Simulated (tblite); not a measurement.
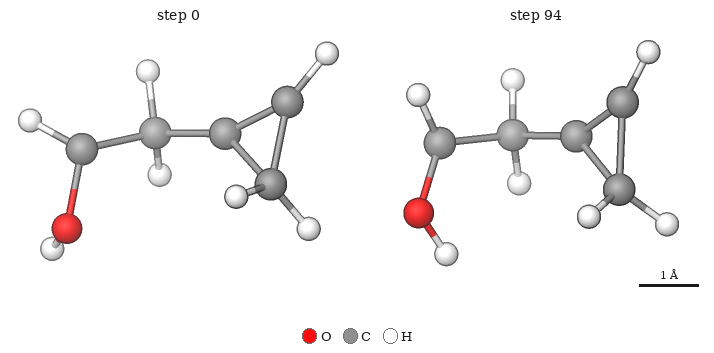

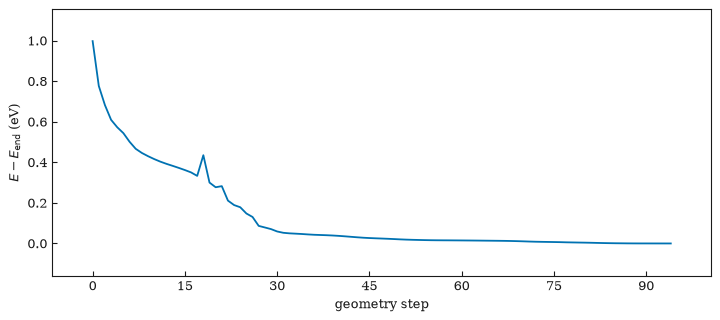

First and last geometry of a relaxation of C5H7O (multiplicity 2), with the history of the run. The picture is a ball-and-stick view, seen at a tilt.

Method: GFN2-xTB geometry optimisation, gas phase in tblite 0.8.0. 

Read the history and describe the run.

It converged. The energy falls by 0.998 eV in 94 geometry steps. An H atom moves most after the best rigid fit: 0.97 Å. Largest moves by element: H 0.97 Å, C 0.40 Å, O 0.32 Å. Some distances before and after: C–C 1.529 → 1.490 Å, H–O 0.999 → 0.966 Å, C–H 1.119 → 1.086 Å, C–O 1.392 → 1.364 Å. Among the angles between lasting bonds that change: C–C–H 110.3° → 120.1°, O–C–C 111.1° → 120.7°, C–C–H 113.0° → 120.4°. Among other motions, torsion angles change about C–C by about 25°.

```json
{"step": "0", "E − E(0), eV": "0.0000"}
{"step": "1", "E − E(0), eV": "-0.2210"}
{"step": "2", "E − E(0), eV": "-0.3156"}
{"step": "3", "E − E(0), eV": "-0.3881"}
{"step": "4", "E − E(0), eV": "-0.4248"}
{"step": "5", "E − E(0), eV": "-0.4538"}
{"step": "6", "E − E(0), eV": "-0.4961"}
{"step": "7", "E − E(0), eV": "-0.5309"}
{"step": "8", "E − E(0), eV": "-0.5514"}
{"step": "9", "E − E(0), eV": "-0.5673"}
{"step": "10", "E − E(0), eV": "-0.5815"}
{"step": "14", "E − E(0), eV": "-0.6251"}
{"step": "19", "E − E(0), eV": "-0.6975"}
{"step": "23", "E − E(0), eV": "-0.8084"}
{"step": "28", "E − E(0), eV": "-0.9189"}
{"step": "32", "E − E(0), eV": "-0.9478"}
{"step": "37", "E − E(0), eV": "-0.9560"}
{"step": "41", "E − E(0), eV": "-0.9625"}
{"step": "45", "E − E(0), eV": "-0.9710"}
{"step": "50", "E − E(0), eV": "-0.9776"}
{"step": "54", "E − E(0), eV": "-0.9812"}
{"step": "59", "E − E(0), eV": "-0.9826"}
{"step": "63", "E − E(0), eV": "-0.9836"}
{"step": "67", "E − E(0), eV": "-0.9850"}
{"step": "72", "E − E(0), eV": "-0.9891"}
{"step": "76", "E − E(0), eV": "-0.9913"}
{"step": "81", "E − E(0), eV": "-0.9943"}
{"step": "85", "E − E(0), eV": "-0.9967"}
{"step": "90", "E − E(0), eV": "-0.9976"}
{"step": "94", "E − E(0), eV": "-0.9977"}
```

Time and hardware: the GFN2-xTB geometry optimisation behind this (13 atoms in its input) took 1.1 s on one thread of AMD EPYC, with a peak memory of 0.18 GiB. The host was shared, so the time is rough.
